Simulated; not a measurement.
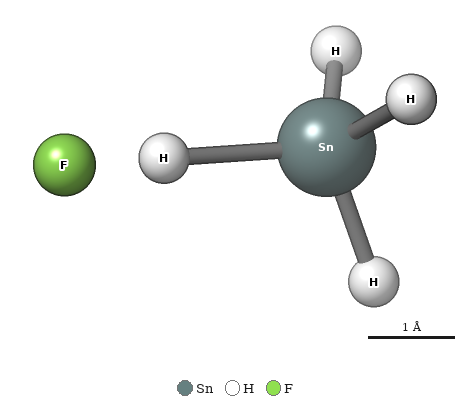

Figure 1. The input geometry (ball-and-stick view, seen at a tilt). Sticks mark near contacts. Bond lengths as drawn: H–Sn 1.74 to 1.99 Å.

SnH₄F: geometry relaxation

SnH₄F, multiplicity 2, computed with UKS LDA/def2-SVP.

The input holds or restrains some coordinates. It belongs to a series of runs on one base structure; here: pulled along the bonds that form and break, towards end B.

### Input file
```yaml
crystal:
  periodic: [false, false, false]
  atoms:
    - { symbol: Sn, position_ang: [0.0, 0.0, 0.0] }
    - { symbol: H, position_ang: [0.0, 0.0, 1.99] }
    - { symbol: H, position_ang: [1.6408, 0.0, -0.5794] }
    - { symbol: H, position_ang: [-0.8195, 1.4198, -0.5794] }
    - { symbol: H, position_ang: [-0.8195, -1.4198, -0.5794] }
    - { symbol: F, position_ang: [0.0, 0.0, 3.21] }
magnetization:
  spin_polarized: true
  initial_magnetization: 1
basis:
  gaussian: { orbitals: def2-SVP }
hamiltonian:
  xc: lda
relax:
  f_tol: 0.15
  max_steps: 25
  restrain:
    - { distance: [1, 5], at: 0.92, k: 30.0 }
    - { distance: [0, 1], at: 2.94, k: 30.0 }
output:
  orbitals: {}
```

Machine: 1 thread of Intel Xeon (Granite Rapids), 32 GiB of memory available, shared host.

Command:
```bash
dft run input.yaml --threads 1 --pin off --max-ram 2048MiB --backend cpu --events-out ev --progress --plain --runs-dir out
```

### The program's output
```
The last accepted step is kept in [file] (removed where the run ends without a failure and the disk answers)
Engine: dft, x86_64-unknown-linux-gnu
Functional definition: SPW92
  exchange = slater_x
  correlation = pw_c
671 factors; their error is unknown
mean field evaluation 1: about -8578.4939 eV, gradient 2.3e1 eV
mean field evaluation 2: about -8549.3911 eV, gradient 8.4e1 eV
mean field evaluation 4: about -8580.3755 eV, gradient 4.7e0 eV
mean field evaluation 8: about -8580.5031 eV, gradient 4.5e-2 eV
mean field evaluation 16: about -8580.4883 eV, gradient 1.3e-5 eV
mean field evaluation 32: about -8580.4833 eV, gradient 3.8e-1 eV
mean field -8580.48826374 eV, -315.3271276286 hartree, gradient 1.3e-5 eV, S^2 0.750568; 4 other end points of the search recorded, 0 dependent functions left out
the calculation of the forces begins
reference -8580.48829737 eV, -315.3271288644 hartree; 18, 17 occupied and 42, 43 virtual orbitals, 671 factors
relax step   1: F+E_penalty+E_count = -8580.48826374 eV  Δ(F+E_penalty+E_count) = +0.000e0 eV  max|allowed force component| = 3.653e0 eV/Å  E_restraint = 14.88750000 eV  max|allowed force component, restraints' pulls added| = 4.111e1 eV/Å  Δτ_max = 0.0000 Å  (130 SCF iters, accepted)
  distance H 1 - F 5 = 1.2200 Å
  distance Sn 0 - H 1 = 1.9900 Å
these checks for a lower state are left out or cut short: starts, cluster_reference, orbital_swaps, neighbouring_geometries, increment
671 factors; their error is unknown
mean field -8581.13881713 eV, -315.3510350249 hartree, gradient 6.0e-6 eV, S^2 0.750588; 0 other end points of the search recorded, 0 dependent functions left out
the calculation of the forces begins
reference -8581.13885018 eV, -315.3510362393 hartree; 18, 17 occupied and 42, 43 virtual orbitals, 671 factors
relax step   2: F+E_penalty+E_count = -8581.13881713 eV  Δ(F+E_penalty+E_count) = -6.506e-1 eV  max|allowed force component| = 2.344e0 eV/Å  E_restraint = 4.88153515 eV  max|allowed force component, restraints' pulls added| = 2.202e1 eV/Å  Δτ_max = 0.1976 Å  (32 SCF iters, accepted)
  distance H 1 - F 5 = 1.0176 Å
  distance Sn 0 - H 1 = 2.3779 Å
these checks for a lower state are left out or cut short: starts, cluster_reference, orbital_swaps, neighbouring_geometries, increment
671 factors; their error is unknown
mean field -8580.88831598 eV, -315.3418292773 hartree, gradient 6.0e-5 eV, S^2 0.750968; 0 other end points of the search recorded, 0 dependent functions left out
the calculation of the forces begins
reference -8580.88834872 eV, -315.3418304805 hartree; 18, 17 occupied and 42, 43 virtual orbitals, 671 factors
relax step   3: F+E_penalty+E_count = -8580.88831598 eV  Δ(F+E_penalty+E_count) = +2.505e-1 eV  max|allowed force component| = 5.698e0 eV/Å  E_restraint = 0.58397055 eV  max|allowed force component, restraints' pulls added| = 7.323e0 eV/Å  Δτ_max = 0.1946 Å  (28 SCF iters, accepted)
  distance H 1 - F 5 = 0.8624 Å
  distance Sn 0 - H 1 = 2.7513 Å
these checks for a lower state are left out or cut short: starts, cluster_reference, orbital_swaps, neighbouring_geometries, increment
671 factors; their error is unknown
mean field evaluation 64: about -8581.0941 eV, gradient 9.5e-2 eV
mean field -8581.07834166 eV, -315.3488125922 hartree, gradient 2.6e-5 eV, S^2 0.750922; 0 other end points of the search recorded, 0 dependent functions left out
the calculation of the forces begins
reference -8581.07837548 eV, -315.3488138352 hartree; 18, 17 occupied and 42, 43 virtual orbitals, 671 factors
relax step   4: F+E_penalty+E_count = -8581.07834166 eV  Δ(F+E_penalty+E_count) = -1.900e-1 eV  max|allowed force component| = 8.111e-1 eV/Å  E_restraint = 0.01558098 eV  max|allowed force component, restraints' pulls added| = 1.525e0 eV/Å  Δτ_max = 0.1945 Å  (27 SCF iters, accepted)
  distance H 1 - F 5 = 0.9484 Å
  distance Sn 0 - H 1 = 2.9248 Å
these checks for a lower state are left out or cut short: starts, cluster_reference, orbital_swaps, neighbouring_geometries, increment
671 factors; their error is unknown
mean field -8581.18554410 eV, -315.3527522091 hartree, gradient 1.1e-5 eV, S^2 0.750539; 0 other end points of the search recorded, 0 dependent functions left out
the calculation of the forces begins
reference -8581.18557877 eV, -315.3527534832 hartree; 18, 17 occupied and 42, 43 virtual orbitals, 671 factors
relax step   5: F+E_penalty+E_count = -8581.18554410 eV  Δ(F+E_penalty+E_count) = -1.072e-1 eV  max|allowed force component| = 2.958e-1 eV/Å  E_restraint = 0.00452067 eV  max|allowed force component, restraints' pulls added| = 3.745e-1 eV/Å  Δτ_max = 0.1361 Å  (28 SCF iters, accepted)
  distance H 1 - F 5 = 0.9363 Å
  distance Sn 0 - H 1 = 2.9339 Å
these checks for a lower state are left out or cut short: starts, cluster_reference, orbital_swaps, neighbouring_geometries, increment
671 factors; their error is unknown
mean field -8581.18470108 eV, -315.3527212287 hartree, gradient 7.3e-5 eV, S^2 0.750527; 0 other end points of the search recorded, 0 dependent functions left out
the calculation of the forces begins
reference -8581.18473578 eV, -315.3527225040 hartree; 18, 17 occupied and 42, 43 virtual orbitals, 671 factors
relax step   6: F+E_penalty+E_count = -8581.18470108 eV  Δ(F+E_penalty+E_count) = +8.430e-4 eV  max|allowed force component| = 4.887e-1 eV/Å  E_restraint = 0.00265500 eV  max|allowed force component, restraints' pulls added| = 5.761e-2 eV/Å  Δτ_max = 0.0247 Å  (25 SCF iters, accepted)
  distance H 1 - F 5 = 0.9324 Å
  distance Sn 0 - H 1 = 2.9351 Å
671 factors; their error is unknown
mean field evaluation 96: about -8581.1847 eV, gradient 4.6e-3 eV
```

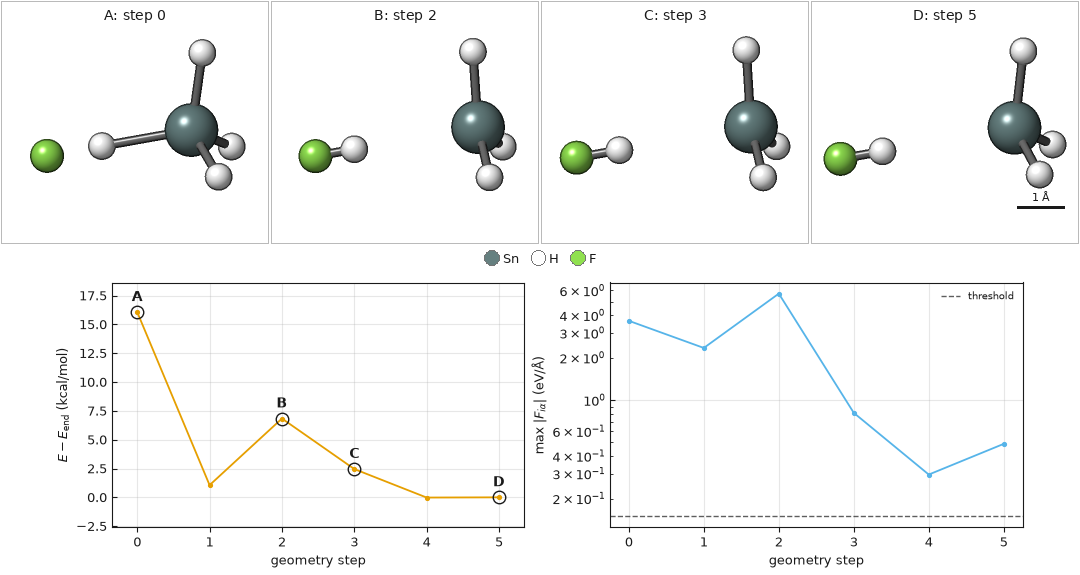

Figure 2. Frames of the restrained relaxation (ball-and-stick view, seen at a tilt) above the curves, on which the letters mark them (the first geometry is step 0 here and step 1 in the log).

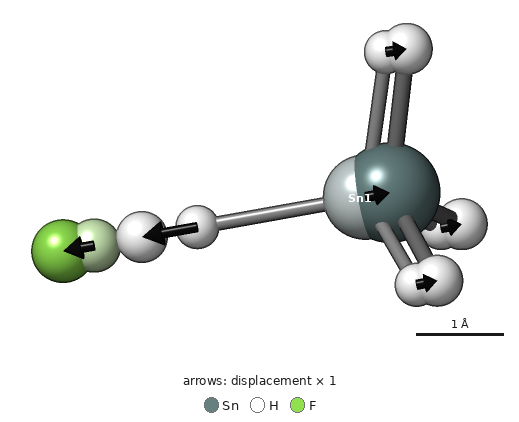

Figure 3. Start (faint) and end (solid) with the displacements as black arrows, at true length (ball-and-stick view, seen at a tilt). The two geometries are laid on each other by the best rigid fit. The largest move after the best rigid fit is that of H2, 0.66 Å. By element the largest moves are H 0.66 Å, F 0.37 Å, Sn 0.29 Å. Distances before and after: Sn1–H2 1.990 → 2.935 Å, H2–F6 1.220 → 0.932 Å, Sn1–H3 1.740 → 1.719 Å. New bonds form: H2–F6 (1.22 → 0.93 Å). Bonds break: Sn1–H2 (1.99 → 2.94 Å). After 5 geometry steps the energy has fallen by 16.1 kcal/mol. The largest force component goes from 3.7 to 0.49 eV/Å. (Atoms are counted from 1 in the order of the input.)

```
mean field -8581.18470108 eV, -315.3527212287 hartree, gradient 7.3e-5 eV, S^2 0.750527; 1 other end points of the search recorded, 0 dependent functions left out
the calculation of the forces begins
reference -8581.18473578 eV, -315.3527225040 hartree; 18, 17 occupied and 42, 43 virtual orbitals, 671 factors
Total energy: -8581.18473578 eV, -315.3527225040 hartree
Atom 0 at     0.000456     0.000000    -0.289619 Å, force    -0.000789     0.000000     0.143036 eV/Å
Atom 1 at    -0.000123    -0.000000     2.645521 Å, force    -0.000116    -0.000000    -0.488670 eV/Å
Atom 2 at     1.634175     0.000000    -0.823689 Å, force     0.057609    -0.000000     0.007220 eV/Å
Atom 3 at    -0.816407     1.414720    -0.824159 Å, force    -0.028430     0.049584     0.007389 eV/Å
Atom 4 at    -0.816407    -1.414720    -0.824159 Å, force    -0.028430    -0.049584     0.007389 eV/Å
Atom 5 at     0.000107     0.000000     3.577905 Å, force     0.000157    -0.000000     0.323637 eV/Å
Dipole moment:     0.000008     0.000000    -0.531309 e Å
```

### Trajectory as extended XYZ (Å, eV, eV/Å), 6 frames, from step=1 to step=6
```
6
Properties=species:S:1:pos:R:3:forces:R:3 step=1 energy=-8580.48826
Sn    0.0000    0.0000    0.0000    0.0155   0.0000  -0.5559
H     0.0000    0.0000    1.9900    0.0002   0.0000   3.6105
H     1.6408    0.0000   -0.5794   -0.1848   0.0000   0.2031
H    -0.8195    1.4198   -0.5794    0.0846  -0.1465   0.1977
H    -0.8195   -1.4198   -0.5794    0.0846   0.1465   0.1977
F     0.0000    0.0000    3.2100   -0.0001   0.0000  -3.6530
6
Properties=species:S:1:pos:R:3:forces:R:3 step=2 energy=-8581.13882
Sn    0.0002    0.0000   -0.1903    0.0134   0.0000   0.6531
H     0.0000    0.0000    2.1876    0.0001   0.0000   2.2257
H     1.6434    0.0000   -0.5802    0.3026   0.0000  -0.1761
H    -0.8209    1.4222   -0.5803   -0.1580   0.2742  -0.1793
H    -0.8209   -1.4222   -0.5803   -0.1580  -0.2742  -0.1793
F     0.0000    0.0000    3.2052   -0.0001   0.0000  -2.3441
6
Properties=species:S:1:pos:R:3:forces:R:3 step=3 energy=-8580.88832
Sn    0.0005    0.0000   -0.3690    0.0027   0.0000   0.8397
H    -0.0001    0.0000    2.3823   -0.0006   0.0000  -5.6978
H     1.6647    0.0000   -0.5987    0.3092   0.0000  -0.2455
H    -0.8317    1.4409   -0.5987   -0.1560   0.2709  -0.2461
H    -0.8317   -1.4409   -0.5987   -0.1560  -0.2709  -0.2461
F     0.0000    0.0000    3.2447    0.0007   0.0000   5.5959
6
Properties=species:S:1:pos:R:3:forces:R:3 step=4 energy=-8581.07834
Sn    0.0006    0.0000   -0.4340   -0.0010   0.0000   0.8111
H    -0.0002    0.0000    2.4908    0.0001   0.0000   0.2165
H     1.6871    0.0000   -0.6780   -0.0134   0.0000  -0.2073
H    -0.8429    1.4605   -0.6781    0.0071  -0.0120  -0.2073
H    -0.8429   -1.4605   -0.6781    0.0071   0.0120  -0.2073
F     0.0001    0.0000    3.4392    0.0000   0.0000  -0.4057
6
Properties=species:S:1:pos:R:3:forces:R:3 step=5 energy=-8581.18554
Sn    0.0005    0.0000   -0.3070    0.0002   0.0000   0.2008
H    -0.0008    0.0000    2.6269   -0.0003   0.0000  -0.2958
H     1.6521    0.0000   -0.8069   -0.0613   0.0000  -0.0100
H    -0.8252    1.4303   -0.8071    0.0305  -0.0530  -0.0102
H    -0.8252   -1.4303   -0.8071    0.0305   0.0530  -0.0102
F     0.0006    0.0000    3.5631    0.0004   0.0000   0.1255
6
Properties=species:S:1:pos:R:3:forces:R:3 step=6 energy=-8581.18470
Sn    0.0005    0.0000   -0.2896   -0.0008   0.0000   0.1430
H    -0.0001    0.0000    2.6455   -0.0001   0.0000  -0.4887
H     1.6342    0.0000   -0.8237    0.0576   0.0000   0.0072
H    -0.8164    1.4147   -0.8242   -0.0284   0.0496   0.0074
H    -0.8164   -1.4147   -0.8242   -0.0284  -0.0496   0.0074
F     0.0001    0.0000    3.5779    0.0002   0.0000   0.3236
```

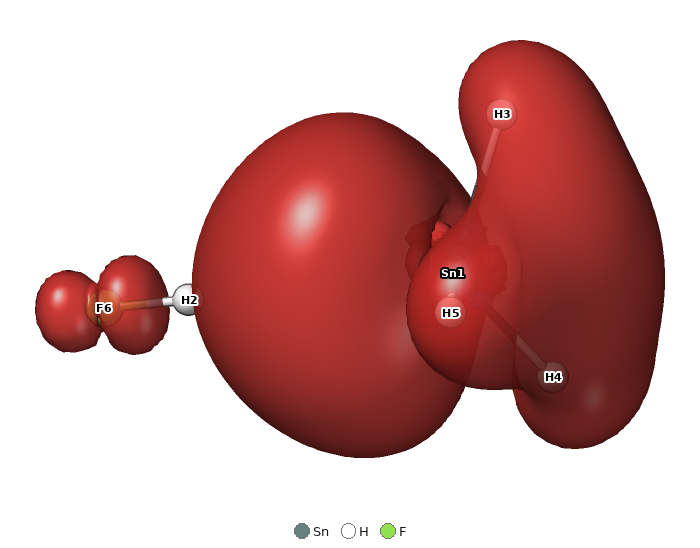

Figure 4. Isosurfaces of the spin density (α minus β) at +0.006 (red) and −0.006 e/Å³ (blue), seen at a tilt. The unpaired spin (1 electron) lies mostly on Sn1 (about 0.8), in electrons by Hirshfeld's partition.

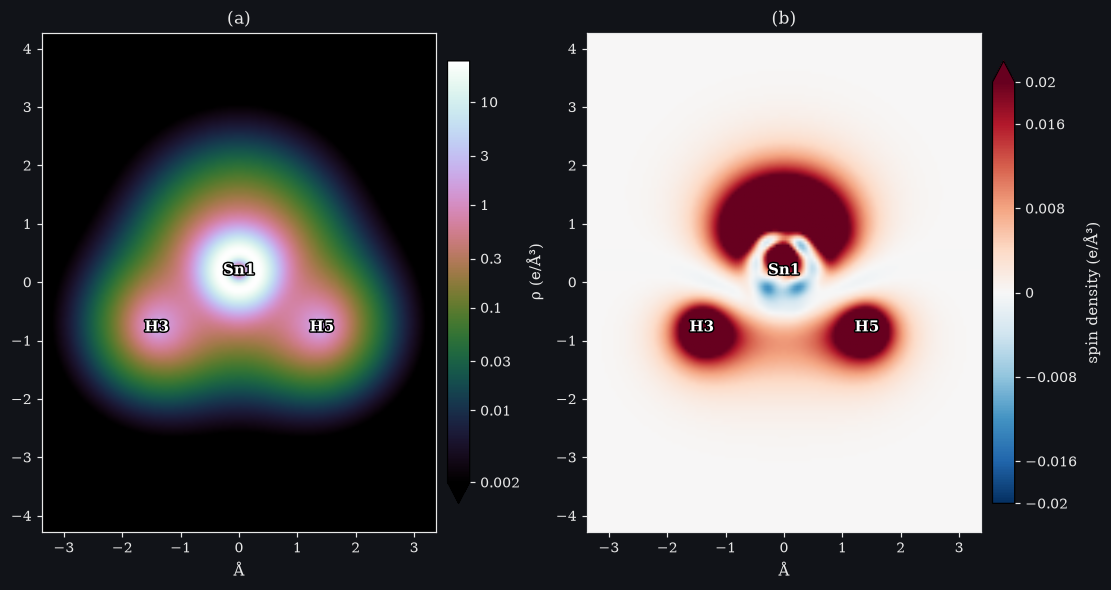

Figure 5. (a) electron density; (b) spin density on the plane of atoms H3, Sn1 and H5. The unpaired spin (1 electron) lies mostly on Sn1 (about 0.8), in electrons by Hirshfeld's partition.

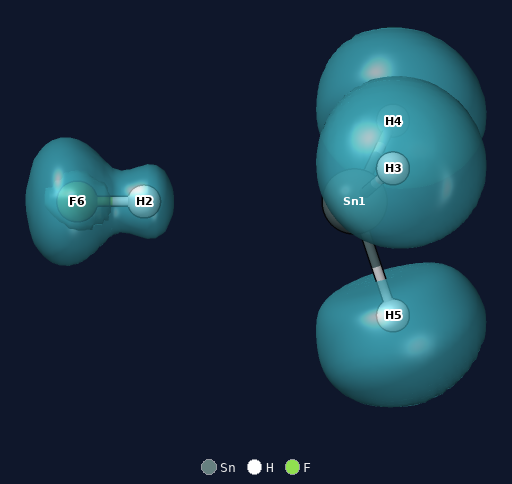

Figure 6. Isosurface of the electron localisation function at 0.75 (cyan), seen from the side. Core shells and regions of very low density are left out. Profiles from the grid: Sn1···H2 (2.94 Å): the ELF is only about 0.10 between them (a non-bonded, intermolecular contact). F–H (0.93 Å): the ELF climbs to about 1 towards the hydrogen, as it does in any bond to H (a covalent bond by its length).

### Results in brief

- outcome: converged under the restraints of the input
- total energy: −8581.1847 eV
- mean-field energy: −8581.1847 eV
- ⟨S²⟩: 0.751
- largest force (length of the vector) at the end, held atoms and coordinates included: 0.489 eV/Å
- wall time: 4.7 s
- peak memory: 0.14 GiB
